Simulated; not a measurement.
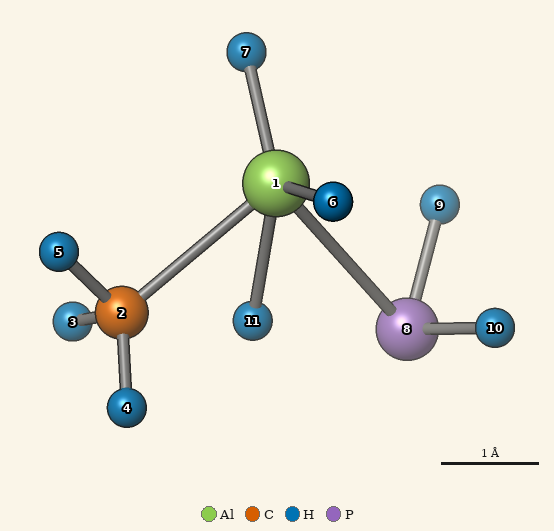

**Figure 1.** The structure as given in the input (ball-and-stick view, seen at a tilt; atoms are numbered from 1 in the order of the input). Sticks mark near contacts.

# CH8AlP: molecular dynamics (part 1 of 5)

CH8AlP, computed with RKS PBE0/def2-SVP.

It belongs to a series of runs on one base structure; here: dynamics from the highest image of the converged band. Figures and captions count atoms from 1; the log counts them from 0 in places.

The program's output:
```
Engine: dft, aarch64-unknown-linux-gnu
Functional definition: PBE0
  parameter a = 0.25
  parameter kappa = 0.804
  parameter beta = 0.06672455060314922
  exchange = (1 - a)*pbe_x(kappa = kappa, mu = beta*pi^2/3) + a*exact_x
  correlation = pbe_c(beta = beta)
952 factors; integrals over basis functions are off by at most 3.9e-4 eV
mean field evaluation 1: about -17033.1449 eV, gradient 4.1e1 eV
mean field evaluation 2: about -17030.6784 eV, gradient 4.8e1 eV
mean field evaluation 4: about -17037.3073 eV, gradient 1.6e0 eV
mean field evaluation 8: about -17037.3251 eV, gradient 5.6e-2 eV
mean field -17037.32511175 eV, -626.1101495432 hartree, gradient 8.9e-5 eV, S^2 0.000000; 0 other end points of the search recorded, 0 dependent functions left out
the calculation of the forces begins
reference -17037.32514144 eV, -626.1101506343 hartree; 21, 21 occupied and 69, 69 virtual orbitals, 952 factors
md step     0: t =     0.00 fs  T =   100.0 K  F+E_penalty+E_count = -17037.32511175 eV  E_kin = 0.116334 eV  conserved = -17037.20877775 eV  (23 SCF iters)
these checks for a lower state are left out or cut short: starts, cluster_reference, orbital_swaps, neighbouring_geometries, increment
952 factors; integrals over basis functions are off by at most 3.8e-4 eV
mean field evaluation 16: about -17037.3128 eV, gradient 5.4e-1 eV
mean field -17037.32233768 eV, -626.1100475978 hartree, gradient 2.6e-5 eV, S^2 0.000000; 0 other end points of the search recorded, 0 dependent functions left out
the calculation of the forces begins
reference -17037.32236737 eV, -626.1100486890 hartree; 21, 21 occupied and 69, 69 virtual orbitals, 952 factors
md step     1: t =     0.50 fs  T =    97.6 K  F+E_penalty+E_count = -17037.32233768 eV  E_kin = 0.113598 eV  conserved = -17037.20873941 eV  (22 SCF iters)
[... from here on the SCF iterations and repeated set-up lines of each step are left out, up to the last step ...]
md step     2: t =     1.00 fs  T =    91.2 K  F+E_penalty+E_count = -17037.31474141 eV  E_kin = 0.106127 eV  conserved = -17037.20861432 eV  (22 SCF iters)
md step     3: t =     1.50 fs  T =    82.4 K  F+E_penalty+E_count = -17037.30431550 eV  E_kin = 0.095876 eV  conserved = -17037.20843926 eV  (22 SCF iters)
md step     4: t =     2.00 fs  T =    73.5 K  F+E_penalty+E_count = -17037.29381457 eV  E_kin = 0.085542 eV  conserved = -17037.20827270 eV  (22 SCF iters)
md step     5: t =     2.50 fs  T =    66.8 K  F+E_penalty+E_count = -17037.28584512 eV  E_kin = 0.077672 eV  conserved = -17037.20817283 eV  (22 SCF iters)
md step     6: t =     3.00 fs  T =    63.4 K  F+E_penalty+E_count = -17037.28196870 eV  E_kin = 0.073796 eV  conserved = -17037.20817225 eV  (21 SCF iters)
md step     7: t =     3.50 fs  T =    63.6 K  F+E_penalty+E_count = -17037.28220063 eV  E_kin = 0.073937 eV  conserved = -17037.20826372 eV  (22 SCF iters)
md step     8: t =     4.00 fs  T =    65.9 K  F+E_penalty+E_count = -17037.28511674 eV  E_kin = 0.076711 eV  conserved = -17037.20840615 eV  (22 SCF iters)
md step     9: t =     4.50 fs  T =    68.7 K  F+E_penalty+E_count = -17037.28848447 eV  E_kin = 0.079940 eV  conserved = -17037.20854486 eV  (22 SCF iters)
md step    10: t =     5.00 fs  T =    70.0 K  F+E_penalty+E_count = -17037.29011080 eV  E_kin = 0.081477 eV  conserved = -17037.20863413 eV  (22 SCF iters)
md step    11: t =     5.50 fs  T =    68.7 K  F+E_penalty+E_count = -17037.28856287 eV  E_kin = 0.079912 eV  conserved = -17037.20865061 eV  (22 SCF iters)
md step    12: t =     6.00 fs  T =    64.4 K  F+E_penalty+E_count = -17037.28354528 eV  E_kin = 0.074949 eV  conserved = -17037.20859618 eV  (21 SCF iters)
md step    13: t =     6.50 fs  T =    57.9 K  F+E_penalty+E_count = -17037.27588218 eV  E_kin = 0.067389 eV  conserved = -17037.20849297 eV  (22 SCF iters)
md step    14: t =     7.00 fs  T =    50.5 K  F+E_penalty+E_count = -17037.26717472 eV  E_kin = 0.058800 eV  conserved = -17037.20837496 eV  (22 SCF iters)
md step    15: t =     7.50 fs  T =    43.8 K  F+E_penalty+E_count = -17037.25926570 eV  E_kin = 0.050988 eV  conserved = -17037.20827818 eV  (22 SCF iters)
md step    16: t =     8.00 fs  T =    39.1 K  F+E_penalty+E_count = -17037.25366990 eV  E_kin = 0.045439 eV  conserved = -17037.20823074 eV  (21 SCF iters)
md step    17: t =     8.50 fs  T =    36.9 K  F+E_penalty+E_count = -17037.25113031 eV  E_kin = 0.042886 eV  conserved = -17037.20824478 eV  (21 SCF iters)
md step    18: t =     9.00 fs  T =    37.1 K  F+E_penalty+E_count = -17037.25142774 eV  E_kin = 0.043115 eV  conserved = -17037.20831287 eV  (22 SCF iters)
md step    19: t =     9.50 fs  T =    38.8 K  F+E_penalty+E_count = -17037.25349949 eV  E_kin = 0.045089 eV  conserved = -17037.20841021 eV  (22 SCF iters)
md step    20: t =    10.00 fs  T =    40.7 K  F+E_penalty+E_count = -17037.25583021 eV  E_kin = 0.047328 eV  conserved = -17037.20850230 eV  (22 SCF iters)
md step    21: t =    10.50 fs  T =    41.6 K  F+E_penalty+E_count = -17037.25699415 eV  E_kin = 0.048438 eV  conserved = -17037.20855570 eV  (24 SCF iters)
md step    22: t =    11.00 fs  T =    40.9 K  F+E_penalty+E_count = -17037.25617713 eV  E_kin = 0.047628 eV  conserved = -17037.20854949 eV  (22 SCF iters)
md step    23: t =    11.50 fs  T =    38.7 K  F+E_penalty+E_count = -17037.25349655 eV  E_kin = 0.045012 eV  conserved = -17037.20848462 eV  (22 SCF iters)
md step    24: t =    12.00 fs  T =    35.8 K  F+E_penalty+E_count = -17037.24997658 eV  E_kin = 0.041590 eV  conserved = -17037.20838696 eV  (22 SCF iters)
md step    25: t =    12.50 fs  T =    33.4 K  F+E_penalty+E_count = -17037.24714074 eV  E_kin = 0.038841 eV  conserved = -17037.20829934 eV  (22 SCF iters)
md step    26: t =    13.00 fs  T =    32.7 K  F+E_penalty+E_count = -17037.24634959 eV  E_kin = 0.038086 eV  conserved = -17037.20826315 eV  (21 SCF iters)
md step    27: t =    13.50 fs  T =    34.3 K  F+E_penalty+E_count = -17037.24816722 eV  E_kin = 0.039870 eV  conserved = -17037.20829741 eV  (22 SCF iters)
md step    28: t =    14.00 fs  T =    37.6 K  F+E_penalty+E_count = -17037.25207159 eV  E_kin = 0.043683 eV  conserved = -17037.20838811 eV  (22 SCF iters)
md step    29: t =    14.50 fs  T =    41.4 K  F+E_penalty+E_count = -17037.25666605 eV  E_kin = 0.048171 eV  conserved = -17037.20849548 eV  (22 SCF iters)
md step    30: t =    15.00 fs  T =    44.5 K  F+E_penalty+E_count = -17037.26028514 eV  E_kin = 0.051711 eV  conserved = -17037.20857412 eV  (22 SCF iters)
md step    31: t =    15.50 fs  T =    45.6 K  F+E_penalty+E_count = -17037.26169416 eV  E_kin = 0.053101 eV  conserved = -17037.20859311 eV  (22 SCF iters)
md step    32: t =    16.00 fs  T =    44.7 K  F+E_penalty+E_count = -17037.26057681 eV  E_kin = 0.052031 eV  conserved = -17037.20854587 eV  (22 SCF iters)
md step    33: t =    16.50 fs  T =    42.3 K  F+E_penalty+E_count = -17037.25765142 eV  E_kin = 0.049203 eV  conserved = -17037.20844827 eV  (22 SCF iters)
md step    34: t =    17.00 fs  T =    39.6 K  F+E_penalty+E_count = -17037.25443333 eV  E_kin = 0.046103 eV  conserved = -17037.20833026 eV  (22 SCF iters)
md step    35: t =    17.50 fs  T =    38.3 K  F+E_penalty+E_count = -17037.25276987 eV  E_kin = 0.044544 eV  conserved = -17037.20822552 eV  (22 SCF iters)
md step    36: t =    18.00 fs  T =    39.7 K  F+E_penalty+E_count = -17037.25430746 eV  E_kin = 0.046145 eV  conserved = -17037.20816272 eV  (22 SCF iters)
md step    37: t =    18.50 fs  T =    44.6 K  F+E_penalty+E_count = -17037.26003427 eV  E_kin = 0.051876 eV  conserved = -17037.20815866 eV  (21 SCF iters)
md step    38: t =    19.00 fs  T =    53.1 K  F+E_penalty+E_count = -17037.27001106 eV  E_kin = 0.061797 eV  conserved = -17037.20821412 eV  (22 SCF iters)
md step    39: t =    19.50 fs  T =    64.5 K  F+E_penalty+E_count = -17037.28336051 eV  E_kin = 0.075048 eV  conserved = -17037.20831259 eV  (22 SCF iters)
md step    40: t =    20.00 fs  T =    77.5 K  F+E_penalty+E_count = -17037.29853221 eV  E_kin = 0.090109 eV  conserved = -17037.20842336 eV  (22 SCF iters)
md step    41: t =    20.50 fs  T =    90.5 K  F+E_penalty+E_count = -17037.31379397 eV  E_kin = 0.105286 eV  conserved = -17037.20850843 eV  (24 SCF iters)
md step    42: t =    21.00 fs  T =   102.6 K  F+E_penalty+E_count = -17037.32783703 eV  E_kin = 0.119305 eV  conserved = -17037.20853210 eV  (24 SCF iters)
md step    43: t =    21.50 fs  T =   113.4 K  F+E_penalty+E_count = -17037.34033833 eV  E_kin = 0.131866 eV  conserved = -17037.20847241 eV  (24 SCF iters)
md step    44: t =    22.00 fs  T =   123.8 K  F+E_penalty+E_count = -17037.35230058 eV  E_kin = 0.143969 eV  conserved = -17037.20833139 eV  (24 SCF iters)
md step    45: t =    22.50 fs  T =   135.7 K  F+E_penalty+E_count = -17037.36601201 eV  E_kin = 0.157872 eV  conserved = -17037.20814028 eV  (24 SCF iters)
md step    46: t =    23.00 fs  T =   151.8 K  F+E_penalty+E_count = -17037.38455100 eV  E_kin = 0.176596 eV  conserved = -17037.20795540 eV  (24 SCF iters)
md step    47: t =    23.50 fs  T =   174.6 K  F+E_penalty+E_count = -17037.41091550 eV  E_kin = 0.203074 eV  conserved = -17037.20784196 eV  (24 SCF iters)
md step    48: t =    24.00 fs  T =   205.6 K  F+E_penalty+E_count = -17037.44703171 eV  E_kin = 0.239179 eV  conserved = -17037.20785286 eV  (24 SCF iters)
md step    49: t =    24.50 fs  T =   244.9 K  F+E_penalty+E_count = -17037.49296777 eV  E_kin = 0.284953 eV  conserved = -17037.20801454 eV  (23 SCF iters)
md step    50: t =    25.00 fs  T =   290.7 K  F+E_penalty+E_count = -17037.54656717 eV  E_kin = 0.338238 eV  conserved = -17037.20832922 eV  (23 SCF iters)
md step    51: t =    25.50 fs  T =   339.3 K  F+E_penalty+E_count = -17037.60348538 eV  E_kin = 0.394701 eV  conserved = -17037.20878482 eV  (23 SCF iters)
md step    52: t =    26.00 fs  T =   385.2 K  F+E_penalty+E_count = -17037.65749092 eV  E_kin = 0.448136 eV  conserved = -17037.20935480 eV  (23 SCF iters)
md step    53: t =    26.50 fs  T =   422.1 K  F+E_penalty+E_count = -17037.70104677 eV  E_kin = 0.491081 eV  conserved = -17037.20996577 eV  (23 SCF iters)
md step    54: t =    27.00 fs  T =   443.7 K  F+E_penalty+E_count = -17037.72660729 eV  E_kin = 0.516163 eV  conserved = -17037.21044446 eV  (23 SCF iters)
md step    55: t =    27.50 fs  T =   446.0 K  F+E_penalty+E_count = -17037.72933476 eV  E_kin = 0.518839 eV  conserved = -17037.21049544 eV  (23 SCF iters)
md step    56: t =    28.00 fs  T =   431.1 K  F+E_penalty+E_count = -17037.71134616 eV  E_kin = 0.501517 eV  conserved = -17037.20982943 eV  (23 SCF iters)
md step    57: t =    28.50 fs  T =   410.0 K  F+E_penalty+E_count = -17037.68541976 eV  E_kin = 0.476931 eV  conserved = -17037.20848879 eV  (24 SCF iters)
md step    58: t =    29.00 fs  T =   400.9 K  F+E_penalty+E_count = -17037.67353118 eV  E_kin = 0.466411 eV  conserved = -17037.20711979 eV  (24 SCF iters)
md step    59: t =    29.50 fs  T =   421.4 K  F+E_penalty+E_count = -17037.69686990 eV  E_kin = 0.490187 eV  conserved = -17037.20668304 eV  (24 SCF iters)
md step    60: t =    30.00 fs  T =   476.6 K  F+E_penalty+E_count = -17037.76199105 eV  E_kin = 0.554394 eV  conserved = -17037.20759707 eV  (24 SCF iters)
md step    61: t =    30.50 fs  T =   555.1 K  F+E_penalty+E_count = -17037.85500683 eV  E_kin = 0.645724 eV  conserved = -17037.20928287 eV  (24 SCF iters)
md step    62: t =    31.00 fs  T =   635.4 K  F+E_penalty+E_count = -17037.94992618 eV  E_kin = 0.739190 eV  conserved = -17037.21073577 eV  (24 SCF iters)
md step    63: t =    31.50 fs  T =   698.0 K  F+E_penalty+E_count = -17038.02339475 eV  E_kin = 0.812040 eV  conserved = -17037.21135430 eV  (23 SCF iters)
md step    64: t =    32.00 fs  T =   733.3 K  F+E_penalty+E_count = -17038.06416803 eV  E_kin = 0.853020 eV  conserved = -17037.21114755 eV  (24 SCF iters)
md step    65: t =    32.50 fs  T =   742.1 K  F+E_penalty+E_count = -17038.07373248 eV  E_kin = 0.863289 eV  conserved = -17037.21044378 eV  (23 SCF iters)
md step    66: t =    33.00 fs  T =   732.5 K  F+E_penalty+E_count = -17038.06178231 eV  E_kin = 0.852194 eV  conserved = -17037.20958871 eV  (24 SCF iters)
md step    67: t =    33.50 fs  T =   715.3 K  F+E_penalty+E_count = -17038.04098401 eV  E_kin = 0.832164 eV  conserved = -17037.20881999 eV  (24 SCF iters)
md step    68: t =    34.00 fs  T =   700.5 K  F+E_penalty+E_count = -17038.02313906 eV  E_kin = 0.814879 eV  conserved = -17037.20825964 eV  (24 SCF iters)
md step    69: t =    34.50 fs  T =   695.5 K  F+E_penalty+E_count = -17038.01707301 eV  E_kin = 0.809133 eV  conserved = -17037.20794035 eV  (24 SCF iters)
md step    70: t =    35.00 fs  T =   705.0 K  F+E_penalty+E_count = -17038.02793961 eV  E_kin = 0.820101 eV  conserved = -17037.20783849 eV  (24 SCF iters)
md step    71: t =    35.50 fs  T =   730.3 K  F+E_penalty+E_count = -17038.05745212 eV  E_kin = 0.849539 eV  conserved = -17037.20791273 eV  (24 SCF iters)
md step    72: t =    36.00 fs  T =   770.5 K  F+E_penalty+E_count = -17038.10446715 eV  E_kin = 0.896331 eV  conserved = -17037.20813619 eV  (24 SCF iters)
md step    73: t =    36.50 fs  T =   822.5 K  F+E_penalty+E_count = -17038.16541633 eV  E_kin = 0.956904 eV  conserved = -17037.20851230 eV  (23 SCF iters)
md step    74: t =    37.00 fs  T =   881.3 K  F+E_penalty+E_count = -17038.23434886 eV  E_kin = 1.025286 eV  conserved = -17037.20906263 eV  (23 SCF iters)
md step    75: t =    37.50 fs  T =   939.5 K  F+E_penalty+E_count = -17038.30276837 eV  E_kin = 1.092984 eV  conserved = -17037.20978446 eV  (23 SCF iters)
md step    76: t =    38.00 fs  T =   987.9 K  F+E_penalty+E_count = -17038.35989713 eV  E_kin = 1.149313 eV  conserved = -17037.21058416 eV  (23 SCF iters)
md step    77: t =    38.50 fs  T =  1017.0 K  F+E_penalty+E_count = -17038.39434220 eV  E_kin = 1.183132 eV  conserved = -17037.21120973 eV  (23 SCF iters)
md step    78: t =    39.00 fs  T =  1020.2 K  F+E_penalty+E_count = -17038.39805205 eV  E_kin = 1.186794 eV  conserved = -17037.21125844 eV  (23 SCF iters)
md step    79: t =    39.50 fs  T =   998.7 K  F+E_penalty+E_count = -17038.37220323 eV  E_kin = 1.161818 eV  conserved = -17037.21038494 eV  (23 SCF iters)
md step    80: t =    40.00 fs  T =   965.3 K  F+E_penalty+E_count = -17038.33169643 eV  E_kin = 1.122961 eV  conserved = -17037.20873496 eV  (23 SCF iters)
md step    81: t =    40.50 fs  T =   941.2 K  F+E_penalty+E_count = -17038.30213743 eV  E_kin = 1.094925 eV  conserved = -17037.20721264 eV  (22 SCF iters)
md step    82: t =    41.00 fs  T =   944.9 K  F+E_penalty+E_count = -17038.30622622 eV  E_kin = 1.099278 eV  conserved = -17037.20694815 eV  (24 SCF iters)
md step    83: t =    41.50 fs  T =   979.5 K  F+E_penalty+E_count = -17038.34764494 eV  E_kin = 1.139449 eV  conserved = -17037.20819635 eV  (24 SCF iters)
md step    84: t =    42.00 fs  T =  1029.4 K  F+E_penalty+E_count = -17038.40754053 eV  E_kin = 1.197507 eV  conserved = -17037.21003402 eV  (24 SCF iters)
md step    85: t =    42.50 fs  T =  1071.4 K  F+E_penalty+E_count = -17038.45765663 eV  E_kin = 1.246363 eV  conserved = -17037.21129400 eV  (25 SCF iters)
md step    86: t =    43.00 fs  T =  1088.2 K  F+E_penalty+E_count = -17038.47748287 eV  E_kin = 1.265998 eV  conserved = -17037.21148439 eV  (24 SCF iters)
md step    87: t =    43.50 fs  T =  1075.7 K  F+E_penalty+E_count = -17038.46227806 eV  E_kin = 1.251451 eV  conserved = -17037.21082702 eV  (24 SCF iters)
md step    88: t =    44.00 fs  T =  1040.7 K  F+E_penalty+E_count = -17038.42055939 eV  E_kin = 1.210746 eV  conserved = -17037.20981377 eV  (24 SCF iters)
md step    89: t =    44.50 fs  T =   995.6 K  F+E_penalty+E_count = -17038.36702390 eV  E_kin = 1.158168 eV  conserved = -17037.20885615 eV  (24 SCF iters)
md step    90: t =    45.00 fs  T =   952.5 K  F+E_penalty+E_count = -17038.31620189 eV  E_kin = 1.108033 eV  conserved = -17037.20816937 eV  (24 SCF iters)
md step    91: t =    45.50 fs  T =   920.7 K  F+E_penalty+E_count = -17038.27888525 eV  E_kin = 1.071086 eV  conserved = -17037.20779880 eV  (24 SCF iters)
md step    92: t =    46.00 fs  T =   905.5 K  F+E_penalty+E_count = -17038.26113186 eV  E_kin = 1.053435 eV  conserved = -17037.20769726 eV  (23 SCF iters)
md step    93: t =    46.50 fs  T =   908.6 K  F+E_penalty+E_count = -17038.26476778 eV  E_kin = 1.056967 eV  conserved = -17037.20780039 eV  (23 SCF iters)
md step    94: t =    47.00 fs  T =   928.5 K  F+E_penalty+E_count = -17038.28826987 eV  E_kin = 1.080196 eV  conserved = -17037.20807365 eV  (23 SCF iters)
md step    95: t =    47.50 fs  T =   961.7 K  F+E_penalty+E_count = -17038.32731460 eV  E_kin = 1.118795 eV  conserved = -17037.20851960 eV  (23 SCF iters)
md step    96: t =    48.00 fs  T =  1002.0 K  F+E_penalty+E_count = -17038.37486012 eV  E_kin = 1.165710 eV  conserved = -17037.20914970 eV  (23 SCF iters)
md step    97: t =    48.50 fs  T =  1041.2 K  F+E_penalty+E_count = -17038.42118891 eV  E_kin = 1.211264 eV  conserved = -17037.20992524 eV  (23 SCF iters)
md step    98: t =    49.00 fs  T =  1069.4 K  F+E_penalty+E_count = -17038.45479313 eV  E_kin = 1.244112 eV  conserved = -17037.21068145 eV  (24 SCF iters)
md step    99: t =    49.50 fs  T =  1078.0 K  F+E_penalty+E_count = -17038.46517033 eV  E_kin = 1.254088 eV  conserved = -17037.21108211 eV  (24 SCF iters)
md step   100: t =    50.00 fs  T =  1063.6 K  F+E_penalty+E_count = -17038.44799533 eV  E_kin = 1.237280 eV  conserved = -17037.21071498 eV  (22 SCF iters)
md step   101: t =    50.50 fs  T =  1032.8 K  F+E_penalty+E_count = -17038.41092925 eV  E_kin = 1.201496 eV  conserved = -17037.20943318 eV  (22 SCF iters)
md step   102: t =    51.00 fs  T =  1003.3 K  F+E_penalty+E_count = -17038.37493977 eV  E_kin = 1.167163 eV  conserved = -17037.20777670 eV  (23 SCF iters)
md step   103: t =    51.50 fs  T =   996.0 K  F+E_penalty+E_count = -17038.36553654 eV  E_kin = 1.158662 eV  conserved = -17037.20687427 eV  (23 SCF iters)
md step   104: t =    52.00 fs  T =  1021.8 K  F+E_penalty+E_count = -17038.39619059 eV  E_kin = 1.188699 eV  conserved = -17037.20749187 eV  (23 SCF iters)
md step   105: t =    52.50 fs  T =  1073.0 K  F+E_penalty+E_count = -17038.45750789 eV  E_kin = 1.248315 eV  conserved = -17037.20919291 eV  (23 SCF iters)
md step   106: t =    53.00 fs  T =  1128.4 K  F+E_penalty+E_count = -17038.52352501 eV  E_kin = 1.312752 eV  conserved = -17037.21077345 eV  (23 SCF iters)
md step   107: t =    53.50 fs  T =  1167.2 K  F+E_penalty+E_count = -17038.56918673 eV  E_kin = 1.357803 eV  conserved = -17037.21138366 eV  (24 SCF iters)
md step   108: t =    54.00 fs  T =  1179.7 K  F+E_penalty+E_count = -17038.58337055 eV  E_kin = 1.372365 eV  conserved = -17037.21100542 eV  (23 SCF iters)
md step   109: t =    54.50 fs  T =  1168.9 K  F+E_penalty+E_count = -17038.57000168 eV  E_kin = 1.359869 eV  conserved = -17037.21013242 eV  (23 SCF iters)
md step   110: t =    55.00 fs  T =  1144.9 K  F+E_penalty+E_count = -17038.54118906 eV  E_kin = 1.331907 eV  conserved = -17037.20928193 eV  (23 SCF iters)
md step   111: t =    55.50 fs  T =  1118.1 K  F+E_penalty+E_count = -17038.50946465 eV  E_kin = 1.300737 eV  conserved = -17037.20872802 eV  (23 SCF iters)
md step   112: t =    56.00 fs  T =  1095.9 K  F+E_penalty+E_count = -17038.48335883 eV  E_kin = 1.274874 eV  conserved = -17037.20848457 eV  (23 SCF iters)
md step   113: t =    56.50 fs  T =  1081.7 K  F+E_penalty+E_count = -17038.46683348 eV  E_kin = 1.258403 eV  conserved = -17037.20843028 eV  (24 SCF iters)
md step   114: t =    57.00 fs  T =  1076.6 K  F+E_penalty+E_count = -17038.46086246 eV  E_kin = 1.252413 eV  conserved = -17037.20844977 eV  (24 SCF iters)
md step   115: t =    57.50 fs  T =  1080.1 K  F+E_penalty+E_count = -17038.46508294 eV  E_kin = 1.256573 eV  conserved = -17037.20850988 eV  (24 SCF iters)
md step   116: t =    58.00 fs  T =  1091.4 K  F+E_penalty+E_count = -17038.47833605 eV  E_kin = 1.269680 eV  conserved = -17037.20865568 eV  (24 SCF iters)
md step   117: t =    58.50 fs  T =  1108.1 K  F+E_penalty+E_count = -17038.49809225 eV  E_kin = 1.289134 eV  conserved = -17037.20895865 eV  (24 SCF iters)
```

The PBE0/def2-SVP dynamics run behind this (11 atoms in its input) took 4.4 min of wall time on 2 threads of Arm Neoverse V2, with a peak memory of 0.17 GiB. The command was `dft run input.yaml --threads 2 --pin off --max-ram 3072MiB --backend cpu --events-out ev --progress --plain --runs-dir out`. The host was shared, and the program was a development build.
